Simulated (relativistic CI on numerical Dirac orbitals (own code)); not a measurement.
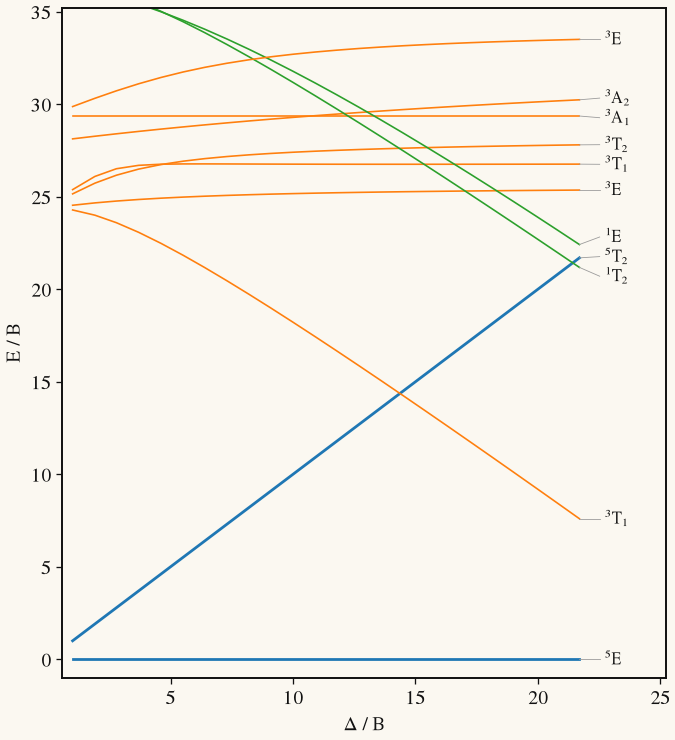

Term energies above the ground term against the cubic field splitting, with B = 330 cm⁻¹, C = 1,680 cm⁻¹. Parametric ligand-field model of a d shell (Racah B and C, crystal field, no spin-orbit coupling), computed by exact diagonalisation. Parity subscripts are left off.

Q: For which dⁿ configuration and site is this Tanabe–Sugano diagram drawn?

A: d⁶ in a tetrahedral field (d⁴ in an octahedral field gives the same diagram). The ground term is ⁵E over the whole range. At Δ/B = 19.9 the lowest spin-allowed transitions from ⁵E go to ⁵T₂ at 6,570 cm⁻¹ (1520 nm).
